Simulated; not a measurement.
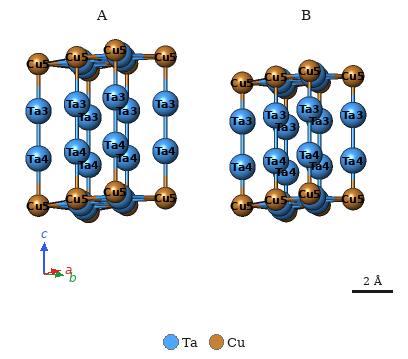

Two geometries of crystalline Ta₄Cu (a generated structure, set up in P6/mmm) (coarse preliminary run), drawn at one scale. One is the start of a relaxation, the other its converged end. A ball-and-stick model of the cell of the calculation, repeated 2 × 1 × 1 with one cell outlined, seen from a free direction.

All numbers below come from an electronic-structure code, DFT PBE, scalar-relativistic, plane waves, PAW. Set-up: plane-wave cutoff 420 eV; k-point mesh 6 × 6 × 4; occupations gaussian; smearing width 0.1 eV; no spin polarisation; cell and atoms relaxed; force threshold 0.04 eV/Å; at most 70 steps.

### Which one is relaxed?

Structure A is the relaxed one. After 7 accepted moves (9 points after the start) the energy has fallen by 2240 meV per atom. The largest force component goes from 13 to 0.0016 eV/Å. The pressure goes from 115.20 to 0.05 GPa. The SCF was repeated twice at an unchanged geometry on a basis and grid sized afresh for the cell, which shifted the energy by 26.0 meV per atom at most. The largest moves relative to the cell, 0.13 Å, are those of Ta atoms. Cu stays in place. Cell: a = b 3.874 → 4.447 Å (+14.8 %), c 6.169 → 7.109 Å (+15.2 %). Volume +51.9 %. Near-neighbour distances that change, for instance: Ta–Ta 2.961 → 3.489 Å, Cu–Ta 1.940 → 2.363 Å, Cu–Ta 2.236 → 2.567 Å, Ta–Ta 2.236 → 2.567 Å. The space group stays P6/mmm (No. 191). Cost: 52 s on 1 thread of Arm Neoverse V2 (shared host), peak memory 0.42 GiB.
